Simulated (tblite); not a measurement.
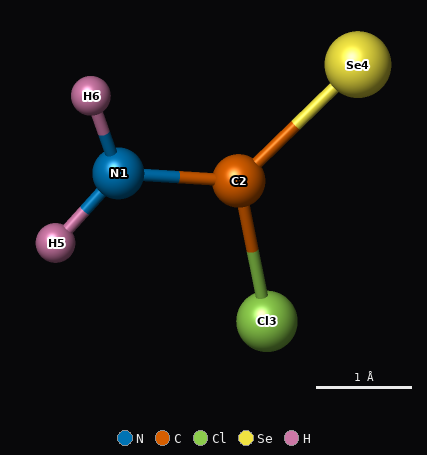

*The input geometry (ball-and-stick view, seen at a tilt; atoms are numbered from 1 in the order of the input).*

Energy and gradient calculation, with input and output: CH₂ClNSe

System: CH₂ClNSe.
Method: GFN1-xTB, R-SCC (tblite 0.8.0).

The geometry comes from this level: PBE0-D4/def2-TZVP.

**Input (script.py)**
```python
"""GFN1-xTB energy and gradient"""
import json
import numpy as np
from tblite.interface import Calculator

symbols = ["N", "C", "Cl", "Se", "H", "H"]
numbers = np.array([7, 6, 17, 34, 1, 1])
positions = np.array([  # bohr
    [-1.012893, 0.976610, 0.310293],
    [0.734914, -0.717151, -0.323899],
    [2.039581, -2.133879, 2.335513],
    [1.669951, -1.487970, -3.455742],
    [-1.451310, 1.321108, 2.127832],
    [-1.900687, 1.920340, -1.081301],
])

calc = Calculator("GFN1-xTB", numbers, positions, charge=0, uhf=0)
wfn = calc.singlepoint()

print(f"Total energy: {wfn.get('energy') * 2625.4996:.8f} kJ/mol")
eps = np.atleast_2d(wfn.get("orbital-energies")) * 27.211386
occ = np.atleast_2d(wfn.get("orbital-occupations"))
filled = occ.sum(axis=0) if eps.shape[0] == 1 else occ[0]
homo = np.nonzero(filled > 0.5)[0].max()
print("  MO   occupation   energy/eV")
for i in range(max(0, homo - 4), min(eps.shape[1], homo + 5)):
    print(f"{i + 1:4d} {filled[i]:10.4f} {eps[0, i]:12.4f}")
mu = wfn.get("dipole") * 2.541746
print(f"Dipole moment: {np.linalg.norm(mu):.4f} D, components " + " ".join(f"{c:.4f}" for c in mu))
q = wfn.get("charges")
g = wfn.get("gradient")
print("atom     charge      dE/dx        dE/dy        dE/dz   (Eh/bohr)")
for i, s in enumerate(symbols):
    print(f"{s:<2}{i + 1:<3} {q[i]:9.4f} {g[i, 0]:12.7f} {g[i, 1]:12.7f} {g[i, 2]:12.7f}")
print(f"gradient norm {np.linalg.norm(g):.6f} Eh/bohr")
out = {k: np.asarray(wfn.get(k)).tolist() for k in ("energy", "gradient", "charges", "dipole", "orbital-energies", "orbital-occupations")}
out.update(symbols=symbols, positions=(positions * 0.529177210903).tolist())
json.dump(out, open("results.json", "w"))
```

Run on 1 thread of AMD EPYC (Zen 5), 192 GiB of memory available, shared host.

Launched with:
```bash
python script.py
```

**The program's output**
```
------------------------------------------------------------
  cycle        total energy    energy error   density error
------------------------------------------------------------
      1     -13.88580937848  -1.3971989E+01   4.9667392E-01
      2     -13.88544237852   3.6699996E-04   3.7704899E-01
      3     -13.93279962636  -4.7357248E-02   2.0362607E-01
      4     -13.96382334484  -3.1023718E-02   4.8855284E-02
      5     -13.96515101506  -1.3276702E-03   6.9361314E-03
      6     -13.96516637639  -1.5361340E-05   1.5101813E-03
      7     -13.96516880065  -2.4242560E-06   3.7947342E-04
      8     -13.96516905649  -2.5583420E-07   1.2446079E-04
      9     -13.96516906996  -1.3479795E-08   1.0735815E-05
------------------------------------------------------------

 total:                                   0.002 sec
Total energy: -36665.54580713 kJ/mol
  MO   occupation   energy/eV
   8     2.0000     -13.2809
   9     2.0000     -12.5188
  10     2.0000     -12.3009
  11     2.0000     -10.2880
  12     2.0000      -9.6546
  13     0.0000      -7.3416
  14     0.0000      -5.0769
  15     0.0000      -3.8724
  16     0.0000      -3.4788
Dipole moment: 3.6041 D, components -2.5169 2.4438 0.8263
atom     charge      dE/dx        dE/dy        dE/dz   (Eh/bohr)
N 1     -0.3950    0.0106042   -0.0103580   -0.0022409
C 2      0.2310   -0.0150619    0.0141857    0.0141977
Cl3     -0.1526    0.0003558   -0.0002264   -0.0026444
Se4     -0.1406    0.0047789   -0.0042690   -0.0093005
H 5      0.2312   -0.0000973   -0.0000236    0.0024547
H 6      0.2260   -0.0005796    0.0006914   -0.0024667
gradient norm 0.031656 Eh/bohr
```

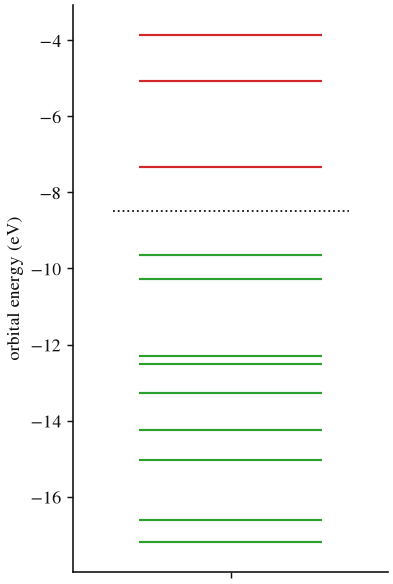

*Orbital energies near the frontier; the dotted line parts filled from empty levels, and levels within 0.02 eV of each other stand side by side.*

Highest filled −9.65 eV, lowest empty −7.34 eV, 2.31 eV apart.

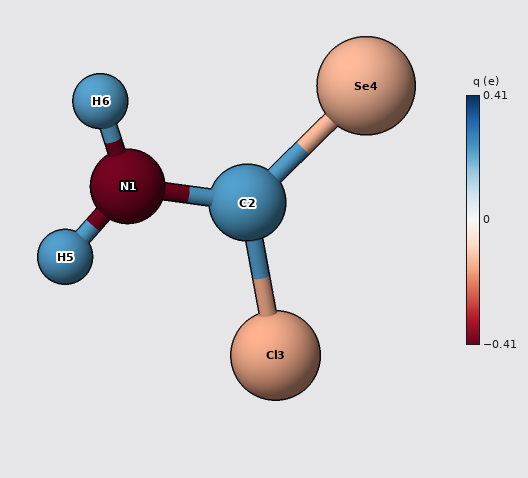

*Mulliken charges, as the colour of each atom (ball-and-stick view, seen at a tilt; atoms are numbered from 1 in the order of the input).*

By element: N −0.40, C +0.23, Cl −0.15, Se −0.14 and H +0.23 e.

**Results in brief**

| quantity | value |
| --- | --- |
| outcome | converged |
| total energy | −13.965169 hartree |
| basis functions | 30 |
| largest force | 1.290 eV/Å |
| HOMO | −9.65 eV |
| LUMO | −7.34 eV |
| dipole moment | 3.60 D |
| peak memory | 0.065 GiB |

Timing: the tblite run behind this (6 atoms in its input) took 0.1 s on one thread of AMD EPYC 9R45 (Zen 5). The machine was shared with other jobs.
